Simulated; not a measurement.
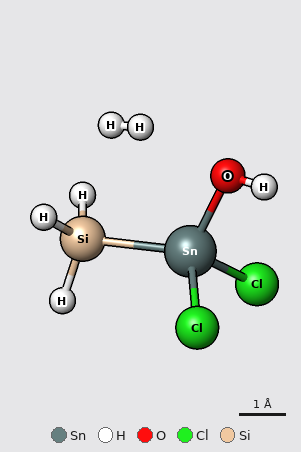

SnSiH6OCl2, before the relaxation. The picture is a ball-and-stick view, seen from a free direction.

The run was meant to prepare an end point of a later path (reaction) calculation, from a guessed geometry; whether the relaxed structure still is that end point isn't judged here.

The calculation used RKS revPBE/def2-SVP.

Input file:
```yaml
crystal:
  periodic: [false, false, false]
  atoms:
    - { symbol: Sn, position_ang: [-0.662316, -0.185581, -0.568096] }
    - { symbol: H, position_ang: [0.016014, 0.209225, 2.271422] }
    - { symbol: O, position_ang: [1.146346, -0.102214, 0.316517] }
    - { symbol: H, position_ang: [1.832583, -0.396365, -0.314003] }
    - { symbol: Cl, position_ang: [-0.720076, 1.580777, -2.178353] }
    - { symbol: Cl, position_ang: [-0.666428, -2.215133, -1.837425] }
    - { symbol: Si, position_ang: [-2.632017, -0.054647, 1.004317] }
    - { symbol: H, position_ang: [-3.860415, -0.230105, 0.155727] }
    - { symbol: H, position_ang: [-2.523522, -1.173773, 1.99606] }
    - { symbol: H, position_ang: [-2.649106, 1.291326, 1.664559] }
    - { symbol: H, position_ang: [-0.577363, 0.32439, 2.664374] }
basis:
  gaussian: { orbitals: def2-SVP }
hamiltonian:
  xc: revpbe
relax:
  f_tol: 0.03
  max_steps: 50
```

Command:
```bash
dft run input.yaml --threads 4 --pin off --max-ram 5120MiB --backend cpu --events-out ev --progress --plain --runs-dir out
```

### What does the optimiser find from here?

Over 27 geometry steps the energy falls by 5.43 kcal/mol. The largest force component goes from 1.5 to 0.0062 eV/Å. H11 moves most after the best rigid fit: 2.42 Å. By element the largest moves are H 2.42 Å, Si 0.70 Å, O 0.59 Å, Sn 0.35 Å, Cl 0.22 Å. Some distances before and after: Sn1–Si7 2.524 → 2.603 Å, H2–H11 0.721 → 0.767 Å. Bond angles that change, for instance: O3–Sn1–Si7 115.1° → 109.7°, Cl5–Sn1–Si7 111.2° → 113.4°.

History of the run:

| step | E − E(0), kcal/mol | largest force component, eV/Å |
| --- | --- | --- |
| 0 | 0.00 | 1.5304 |
| 1 | -3.14 | 0.2296 |
| 2 | -4.12 | 0.1873 |
| 3 | -4.57 | 0.1163 |
| 4 | -4.83 | 0.3729 |
| 5 | -5.07 | 0.0954 |
| 6 | -5.12 | 0.2549 |
| 7 | -5.20 | 0.0984 |
| 8 | -5.23 | 0.1031 |
| 9 | -5.25 | 0.1378 |
| 10 | -5.28 | 0.2354 |
| 11 | -5.29 | 0.1944 |
| 12 | -5.31 | 0.0789 |
| 13 | -5.34 | 0.1014 |
| 14 | -5.35 | 0.0792 |
| 15 | -5.37 | 0.0771 |
| 16 | -5.38 | 0.1421 |
| 17 | -5.39 | 0.1320 |
| 18 | -5.40 | 0.0967 |
| 19 | -5.41 | 0.1432 |
| 20 | -5.41 | 0.1094 |
| 21 | -5.41 | 0.0434 |
| 22 | -5.42 | 0.0031 |
| 23 | -5.42 | 0.0161 |
| 24 | -5.43 | 0.0440 |
| 25 | -5.43 | 0.0317 |
| 26 | -5.43 | 0.0051 |
| 27 | -5.43 | 0.0062 |

Final geometry:

```xyz
11

Sn   -0.9557   -0.2488   -0.7475
H     1.3463    0.3334    2.9893
O     0.5980   -0.0866    0.5222
H     1.4457   -0.1227    0.0343
Cl   -0.7298    1.4848   -2.3768
Cl   -0.6812   -2.2936   -1.9537
Si   -3.1908   -0.1329    0.5823
H    -4.3040   -0.2575   -0.4165
H    -3.2008   -1.2749    1.5559
H    -3.2352    1.1915    1.2869
H     1.6113    0.4551    3.6986
```

After the run, drawn alike:

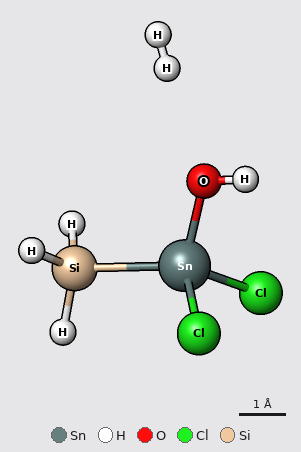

Limits of the set-up: the start holds two separate molecules, 2.3 Å apart at their closest, whose relative position is a soft coordinate and is computed without a dispersion correction.

The revPBE/def2-SVP relaxation behind this (11 atoms in its input) took 50 s of wall time on 4 threads of Arm Neoverse V1, with a peak memory of 0.19 GiB. The host was shared, so the time is rough. The program was a development build.
